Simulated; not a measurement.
## Single-point calculation, with input and output: GdB₂

The run: single-point calculation of GdB₂ (6 atoms in the cell). Method and program: DFT r2SCAN, scalar-relativistic, plane waves, PAW, spin-polarised.

It belongs to a series of runs on one base structure; here: ferromagnetic, doubled cell. Figures and captions count atoms from 1; the log counts them from 0 in places.

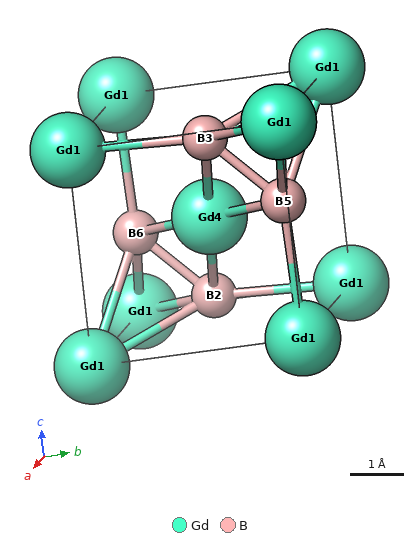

*The input geometry (ball-and-stick view of the reduced cell, seen slightly off an axis; atoms are numbered from 1 in the order of the input).*

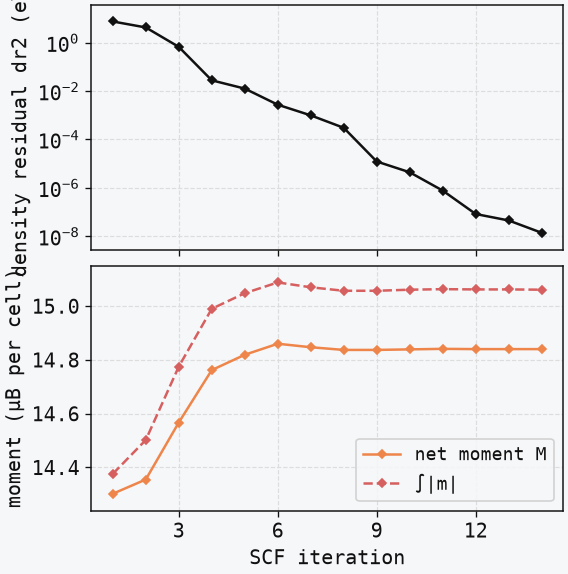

*Convergence of the self-consistent field: density residual dr2 and magnetic moment against the SCF iteration.*

The residual falls at every step. The net moment goes from 14.3 to 14.8 μB per cell.

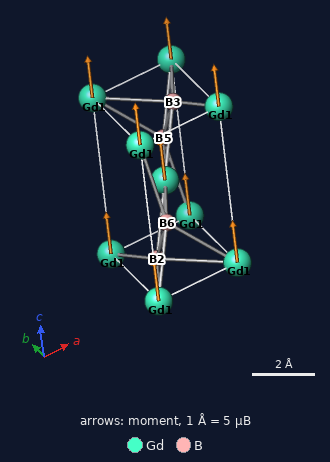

*Magnetic moments of the sites as orange arrows (ball-and-stick view of the reduced cell, seen slightly off an axis; atoms are numbered from 1 in the order of the input); small moments hardly show. The run is collinear, so the axis drawn is arbitrary.*

Site moments: Gd1, Gd4 (7.10 μB). They are counted near the atoms and needn't add up to the moment of the cell.

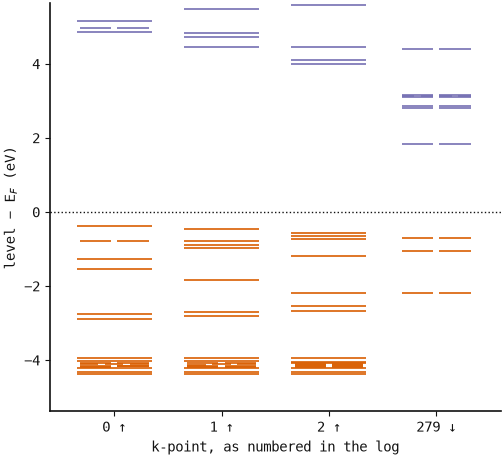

*Kohn–Sham levels near the Fermi level (dotted) at the few k-points that the log prints; levels within 0.02 eV of each other stand side by side.*

The system is metallic on the full mesh.

These pictures come from the run below.

## Input file
```yaml
crystal:
  lattice:
    - [3.2920665447, 0.0, 0.0]
    - [-1.6460332723, 2.8510132586, 3.9771233378]
    - [0.0, 0.0, 7.9542466756]
  atoms:
    - { symbol: Gd, position: [0.0, 0.0, 0.0], spin: 7.0 }
    - { symbol: B, position: [0.3333333333, 0.6666666667, 0.9166666667] }
    - { symbol: B, position: [0.6666666667, 0.3333333333, 0.0833333333] }
    - { symbol: Gd, position: [0.0, 0.0, 0.5], spin: 7.0 }
    - { symbol: B, position: [0.3333333333, 0.6666666667, 0.4166666667] }
    - { symbol: B, position: [0.6666666667, 0.3333333333, 0.5833333333] }
basis:
  ecutwfc: 500
  ecutrho_ratio: 4
kpoints:
  mp_grid: { grid: [12, 12, 12] }
hamiltonian:
  xc: r2scan
scf:
  occupations: { method: gaussian, width: 0.05 }
output:
  forces: true
  stress: true
  eigenvalues: true
  populations: true
magnetization:
  spin_polarized: true
```

Launch command:
```bash
dft run input.yaml --threads 2 --pin off --max-ram 3072MiB --backend cpu --events-out ev --progress --plain --runs-dir out
```

## The program's output
```
Gd: projections on atomic orbitals take those of the free atom [Kr 4d10] 4f7 5s2 5p6 5d1 6s2, of charge +0.00 (hamiltonian.pseudopotentials.projection_atoms); the dataset's partial waves leave at most 2.5e-4 of an orbital's norm unspanned inside its sphere
Engine: dft, x86_64-unknown-linux-gnu
Pseudopotentials: kind: paw
Pseudopotential: Gd, paw, valence charge 18, recommended cutoff 500 eV (meta_gga), Gd.paw
Pseudopotential: B, paw, valence charge 3, recommended cutoff 500 eV (meta_gga), B.paw
Functional definition: r2SCAN
  parameter k0 = 0.174
  parameter k1 = 0.065
  parameter a1 = 4.9479
  exchange = r2scan_x(k0 = k0, k1 = k1, a1 = a1)
  correlation = r2scan_c
Crystal: 6 atoms, lattice volume = 74.656 Å³
Basis set: ecut = 500 eV, 1887 PW (Γ), exchange–correlation on 100×160×240 points (64 copies of the dense FFT grid, shifted against one another)
Bands: 38, of which v1, the nominal top of the filled ones, is band 24 counted from 1 (23 counted from 0)
Symmetry: 16 space group operations
Space group: P6/mmm (ITA 191), of the structure as read, at distance tolerance 4.2e-5 Å
Magnetic group: BNS 191.233 (UNI 1463), of the structure as read, at distance tolerance 4.2e-5 Å
k-points: 280 of 1728
Non-local potential: Gd, projectors of the file, l = 0: 3, l = 1: 2, l = 2: 2, l = 3: 3
Non-local potential: B, projectors of the file, l = 0: 2, l = 1: 2, l = 2: 1
PAW form: soft (Blöchl's): semilocal exchange-correlation on the pseudo side does not see the compensation charge
PAW frozen core: Gd, regenerated for the run's functional (the file was generated under x = pbe(κ = 0.804, μ = 0.2195149727645171), c = pbe(β = 0.06672455060314922))
PAW frozen core: B, regenerated for the run's functional (the file was generated under x = pbe(κ = 0.804, μ = 0.2195149727645171), c = pbe(β = 0.06672455060314922))
PAW one-centre angular grid: Gd, 2702 points (default); XC on 224 Gauss nodes
PAW one-centre angular grid: B, 302 points (default); XC on 160 Gauss nodes
Initial density: superposition of atomic densities (chi_scale 0.1, normalization cell, long waves kept (reshape's long-wave potential 0.00 eV rms))
Starting moments: Σ|m| = 14 μB on 2 of 6 sites
Initial wavefunctions: pseudopotential atomic-orbital guess
Functional: x = r2scan, c = r2scan; τ floored in thin density (d = 2e-4 eV/Å³)
SCF iter   1: F=—  HF=-19321.164583 eV  |F-HF|=—  |Δ(HF+E_count)|=         —  Δρ=6.67e-2 (↑2.52e-2 ↓6.67e-2)  dr2=7.56e0  dr2_τ=1.61e-1  dr2_m=5.50e-1  M=14.302 μB ∫|m|=14.376 μB  β_m=1.00  ethr=3.10e-3  ⟨swp⟩=6.2  Hψ=80848  notcnv=0  defer=39
Mixer restart at iter 1: flushing history
preconditioner: auto → Kerker (q_TF=auto, 2.535 Å⁻¹)  [metal: Δε(μ)=0.007 eV  Ē_g=12.076 eV  σ=0.050 eV  W_gap=0.08  n_scr=16 (ndim 8)  ℏωp=28.5 eV  f_vac=0.000  D(μ)=2.08/eV (n_scr^D=16)]
spin=Collinear: Kerker preconditioning applied to the charge; magnetization (m = ρ↑ − ρ↓) channel mixes plain (no charge-response kernel on spin).
SCF iter   2: F=—  HF=-19321.932313 eV  |F-HF|=—  |Δ(HF+E_count)|=   7.68e-1  Δρ=3.55e-2 (↑2.52e-2 ↓3.55e-2)  dr2=4.28e0  dr2_τ=8.57e-3  dr2_m=3.68e-2  M=14.355 μB ∫|m|=14.502 μB  β_m=1.00  ethr=3.10e-3  ⟨swp⟩=3.5  Hψ=49491  notcnv=0  defer=1592  κ⁻¹=1.0e0(r=1)
SCF iter   3: F=—  HF=-19321.865551 eV  |F-HF|=—  |Δ(HF+E_count)|=   6.68e-2  Δρ=1.55e-2 (↑1.55e-2 ↓1.05e-2)  dr2=6.74e-1  dr2_τ=7.72e-3  dr2_m=2.79e-2  M=14.567 μB ∫|m|=14.775 μB  β_m=1.00  ethr=3.10e-3  ⟨swp⟩=3.2  Hψ=46260  notcnv=0  defer=1609  κ⁻¹=8.2e-2(r=2)
SCF iter   4: F=—  HF=-19321.769440 eV  |F-HF|=—  |Δ(HF+E_count)|=   9.61e-2  Δρ=4.76e-3 (↑4.23e-3 ↓4.76e-3)  dr2=2.79e-2  dr2_τ=1.18e-3  dr2_m=3.44e-3  M=14.762 μB ∫|m|=14.990 μB  β_m=1.00  ethr=1.41e-3  ⟨swp⟩=3.4  Hψ=47409  notcnv=0  defer=1812  κ⁻¹=1.4e-2(r=3)
SCF iter   5: F=—  HF=-19321.777082 eV  |F-HF|=—  |Δ(HF+E_count)|=   7.64e-3  Δρ=2.77e-3 (↑2.70e-3 ↓2.77e-3)  dr2=1.27e-2  dr2_τ=1.69e-4  dr2_m=5.81e-5  M=14.819 μB ∫|m|=15.048 μB  β_m=1.00  ethr=5.81e-5  ⟨swp⟩=2.1  Hψ=42049  notcnv=0  defer=1794  κ⁻¹=6.3e-4(r=4)
SCF iter   6: F=—  HF=-19321.798500 eV  |F-HF|=—  |Δ(HF+E_count)|=   2.14e-2  Δρ=1.42e-3 (↑1.42e-3 ↓1.17e-3)  dr2=2.74e-3  dr2_τ=4.68e-5  dr2_m=9.49e-5  M=14.860 μB ∫|m|=15.088 μB  β_m=1.00  ethr=2.64e-5  ⟨swp⟩=2.4  Hψ=40917  notcnv=0  defer=1794  κ⁻¹=9.1e-5(r=5)
SCF iter   7: F=—  HF=-19321.801966 eV  |F-HF|=—  |Δ(HF+E_count)|=   3.47e-3  Δρ=9.47e-4 (↑9.47e-4 ↓6.40e-4)  dr2=9.94e-4  dr2_τ=1.00e-5  dr2_m=2.53e-5  M=14.847 μB ∫|m|=15.070 μB  β_m=1.00  ethr=5.70e-6  ⟨swp⟩=2.0  Hψ=34554  notcnv=0  defer=1794  κ⁻¹=3.7e-5(r=6)
SCF iter   8: F=—  HF=-19321.801898 eV  |F-HF|=—  |Δ(HF+E_count)|=   6.81e-5  Δρ=4.51e-4 (↑3.90e-4 ↓4.51e-4)  dr2=3.04e-4  dr2_τ=5.22e-6  dr2_m=2.08e-6  M=14.837 μB ∫|m|=15.057 μB  β_m=1.00  ethr=2.07e-6  ⟨swp⟩=1.9  Hψ=28264  notcnv=0  defer=1794  κ⁻¹=2.5e-5(r=7)
SCF iter   9: F=—  HF=-19321.801936 eV  |F-HF|=—  |Δ(HF+E_count)|=   3.77e-5  Δρ=9.30e-5 (↑8.12e-5 ↓9.30e-5)  dr2=1.23e-5  dr2_τ=3.44e-7  dr2_m=8.16e-7  M=14.837 μB ∫|m|=15.057 μB  β_m=1.00  ethr=6.33e-7  ⟨swp⟩=2.0  Hψ=34479  notcnv=0  defer=1794  κ⁻¹=2.2e-6(r=8)
SCF iter  10: F=—  HF=-19321.801968 eV  |F-HF|=—  |Δ(HF+E_count)|=   3.22e-5  Δρ=5.22e-5 (↑4.93e-5 ↓5.22e-5)  dr2=4.41e-6  dr2_τ=1.55e-7  dr2_m=1.08e-7  M=14.839 μB ∫|m|=15.061 μB  β_m=1.00  ethr=2.56e-8  ⟨swp⟩=2.0  Hψ=34650  notcnv=0  defer=1794  κ⁻¹=4.3e-7(r=8)
SCF iter  11: F=—  HF=-19321.801983 eV  |F-HF|=—  |Δ(HF+E_count)|=   1.47e-5  Δρ=2.85e-5 (↑2.85e-5 ↓2.29e-5)  dr2=7.71e-7  dr2_τ=2.75e-8  dr2_m=1.39e-7  M=14.841 μB ∫|m|=15.063 μB  β_m=1.00  ethr=9.19e-9  ⟨swp⟩=2.0  Hψ=34778  notcnv=0  defer=1794  κ⁻¹=2.3e-7(r=8)
SCF iter  12: F=—  HF=-19321.801986 eV  |F-HF|=—  |Δ(HF+E_count)|=   3.04e-6  Δρ=7.63e-6 (↑7.63e-6 ↓6.90e-6)  dr2=8.30e-8  dr2_τ=3.19e-9  dr2_m=1.59e-8  M=14.840 μB ∫|m|=15.062 μB  β_m=1.00  ethr=1.61e-9  ⟨swp⟩=2.0  Hψ=34765  notcnv=0  defer=1794  κ⁻¹=2.2e-6(r=8)
SCF iter  13: F=—  HF=-19321.801986 eV  |F-HF|=—  |Δ(HF+E_count)|=   3.27e-8  Δρ=4.33e-6 (↑4.33e-6 ↓4.17e-6)  dr2=4.49e-8  dr2_τ=1.00e-9  dr2_m=5.14e-10  M=14.840 μB ∫|m|=15.062 μB  β_m=1.00  ethr=1.73e-10  ⟨swp⟩=2.0  Hψ=34434  notcnv=0  defer=1794  κ⁻¹=9.0e-7(r=8)
SCF iter  14: F=-19321.801986 eV  HF=-19321.801986 eV  |F-HF|=6.34e-9  |Δ(HF+E_count)|=   9.58e-8  Δρ=2.74e-6 (↑2.25e-6 ↓2.74e-6)  dr2=1.39e-8  dr2_τ=1.90e-10  dr2_m=5.16e-10  M=14.840 μB ∫|m|=15.061 μB  ethr=9.36e-11  ⟨swp⟩=10.8  Hψ=105281  notcnv=0
SCF 1 converged in 14 iterations: F = -19321.801986 eV  dr2 = 1.39e-8
  greatest PAW one-centre occupation: 0.990 electrons in one spin orbital (limit 2), on the Gd atom at site 3 (counted from 0), in its partial waves of l = 0
this state was not tested for a lower state beside it, because the mixer in use, unlike msr1, does not test its closes by its own steps (another_mixer; see scf.mixing.algorithm and scf.lower_state_search)
SCF converged after 14 iterations
Magnetization: 14.8398 μB (31.4199 up, 16.5801 down)
Absolute magnetization: 15.0615 μB (∫|ρ↑−ρ↓|, with the PAW one-centre terms)
Spin contamination: 0.0750 ħ² per cell (⟨S²⟩ above its minimum at these occupations)
Per-site moments (μB) at R_I (Å): [(7.102754574049979, 1.1347083177083446), (-0.01982695492433021, 0.7840286460365973), (-0.019826954924330467, 0.7840286460365973), (7.10275457404998, 1.1347083177083448), (-0.019826954924330214, 0.7840286460365973), (-0.019826954924330474, 0.7840286460365973)]
Free energy (F): -19321.801986 eV
Harris-Foulkes:  -19321.801986 eV  (|F-HF|=6.34e-9)
Internal energy: -19321.799088 eV  (E = F + TS)
E sigma→0 (E₀):  -19321.800537 eV
Entropy (-TS):   -0.002898 eV (-0.483 meV/atom)
Fermi energy:    14.305070 eV
--- Per-component energies (eV) ---
  E_band       = 123.894061
  E_kinetic    = 1006.611023
  E_local      = -3849.519527  (includes V_loc(G=0)·N_el)
  E_nonlocal   = 605.770147
  E_hartree    = 1628.663259
  E_xc         = -582.036865
  E_vxc        = -737.346519  (∫ρ·V_xc dr)
  E_paw        = -13252.446398  (= ΣΔE_a)
  E_vpaw       = -196.932373  (= ΣTr[D̂ρ^β])
  E_aug_tail   = -0.000006  (compensation charges beyond the density's cutoff)
  E_vtau       = 37.985900  (kinetic-family band-sum trace: ∫τ·v_τ [+ j·A + Jᵃ·Aᵃ] dr)
  E_ewald      = -4879.445603
  E_core_change = 0.604882  (= ΣΔE_core)
  E_smearing   = -0.002898  (= −TS)
  E_closure    = -0.000000  (closes the sum)
  Σ components = -19321.801986   (vs F -19321.801986, Δ=0.00e0)
--- Forces (eV/Å), atoms counted from 1 ---
  atom   1  Gd     0.00000000     0.00000000     0.00000000
  atom   2  B     -0.00000000    -0.00555090     0.00000000
  atom   3  B      0.00000000     0.00555090     0.00000000
  atom   4  Gd     0.00000000     0.00000000     0.00000000
  atom   5  B     -0.00000000    -0.00555090     0.00000000
  atom   6  B      0.00000000     0.00555090     0.00000000
  max |Σ_I F_I| component: 5.55e-17 eV/Å
--- Stress (GPa, compression-positive) ---
        0.211817      -0.000000       0.000000
       -0.000000       0.083565       0.000000
        0.000000       0.000000      -0.612116
  P = ⅓ Tr σ = -0.1056 GPa (-1.056 kbar)
--- Band table (eV; the first three rows and the last of 560) ---
  k-point 0 ↑: bands = ["-31.4900", "-31.3421", "-9.0224", "-8.3252", "-8.2703", "-8.0079", "-7.7346", "-7.7344", "2.8037", "5.5640", "8.2932", "9.9336", "9.9915", "10.0813", "10.1139", "10.1333", "10.1479", "10.1481", "10.1874", "10.1926", "10.1926", "10.2305", "10.2329", "10.2861", "10.3737", "11.4276", "11.5617", "12.7567", "13.0332", "13.5185", "13.5198", "13.9225", "19.1675", "19.2738", "19.2742", "19.4492", "20.0054", "20.1168"]
  k-point 1 ↑: bands = ["-31.4875", "-31.3446", "-9.0033", "-8.3263", "-8.2732", "-8.0036", "-7.7602", "-7.7394", "2.8638", "5.5422", "8.3432", "9.9347", "9.9910", "10.0837", "10.1152", "10.1299", "10.1450", "10.1477", "10.1795", "10.1884", "10.1916", "10.2231", "10.2309", "10.2809", "10.3652", "11.4857", "11.6165", "12.4813", "13.3236", "13.4114", "13.5344", "13.8388", "18.7597", "19.0285", "19.1385", "19.7976", "19.9401", "19.9844"]
  k-point 2 ↑: bands = ["-31.4801", "-31.3520", "-8.9468", "-8.3293", "-8.2815", "-7.9909", "-7.8344", "-7.7540", "3.0386", "5.4697", "8.4945", "9.9379", "9.9897", "10.0911", "10.1120", "10.1237", "10.1350", "10.1468", "10.1602", "10.1777", "10.1895", "10.2021", "10.2281", "10.2664", "10.3525", "11.6273", "11.7740", "12.1263", "13.1078", "13.5675", "13.6433", "13.7247", "18.2952", "18.4089", "18.7471", "19.8894", "19.9843", "20.1147"]
  k-point 279 ↓: bands = ["-27.6128", "-27.6128", "-6.5110", "-6.5110", "-5.5421", "-5.5421", "-5.3029", "-5.3029", "6.2381", "6.2381", "7.7816", "7.7816", "12.1087", "12.1087", "13.2417", "13.2417", "13.5991", "13.5991", "16.1392", "16.1392", "17.1132", "17.1132", "17.1647", "17.1647", "17.4047", "17.4047", "17.4345", "17.4345", "17.4450", "17.4450", "17.4548", "17.4548", "18.7010", "18.7010", "21.5181", "21.5181", "22.7535", "22.7535"]
--- Löwdin populations: 6 sites ---
  site symbol       q [e]    m [muB]
     0     Gd     17.3898     7.4366
     1      B      3.2921    -0.0080
     2      B      3.2921    -0.0080
     3     Gd     17.3898     7.4366
     4      B      3.2921    -0.0080
     5      B      3.2921    -0.0080
  spilling = 0.001084 (of n_electrons = 48.000000)
```

## File populations.tsv
```
# site	symbol	l	j	q_up	q_dn
# orbitals = lowdin
# n_electrons = 48.000000
# spilling = 0.001084
# projection_atom_Gd: [Kr 4d10] 4f7 5s2 5p6 5d1 6s2
0	Gd	0_5S	-	0.966616	0.969861
0	Gd	0_6S	-	0.167038	0.128037
0	Gd	1_5P	-	2.984744	2.963327
0	Gd	2_5D	-	1.310304	0.852135
0	Gd	3_4F	-	6.984489	0.063221
1	B	0_2S	-	0.387003	0.399635
1	B	1_2P	-	1.255031	1.250440
2	B	0_2S	-	0.387003	0.399635
2	B	1_2P	-	1.255031	1.250440
3	Gd	0_5S	-	0.966616	0.969861
3	Gd	0_6S	-	0.167038	0.128037
3	Gd	1_5P	-	2.984744	2.963327
3	Gd	2_5D	-	1.310304	0.852135
3	Gd	3_4F	-	6.984489	0.063221
4	B	0_2S	-	0.387003	0.399635
4	B	1_2P	-	1.255031	1.250440
5	B	0_2S	-	0.387003	0.399635
5	B	1_2P	-	1.255031	1.250440
```

## Key numbers

| quantity | value |
| --- | --- |
| outcome | converged |
| space group (tolerance 0.01 Å) | P6/mmm (191) |
| electrons treated | 48 |
| free energy | −19321.8020 eV |
| Fermi energy | 14.305 eV |
| gap on the k-point mesh | none (metallic) |
| net moment of the cell | 14.84 μB |
| integrated absolute moment | 15.06 μB |
| pressure | −0.11 GPa |
| largest force (length of the vector) | 0.006 eV/Å |
| hardware | 2 threads of Intel Xeon @ 2.50GHz (Skylake/Cascade Lake), 32 GiB of memory available, shared host |
| wall time | 3 min (CPU time 5.7 min) |
| peak memory | 1.7 GiB |

Warnings of the run: the state was not tested for a lower one.
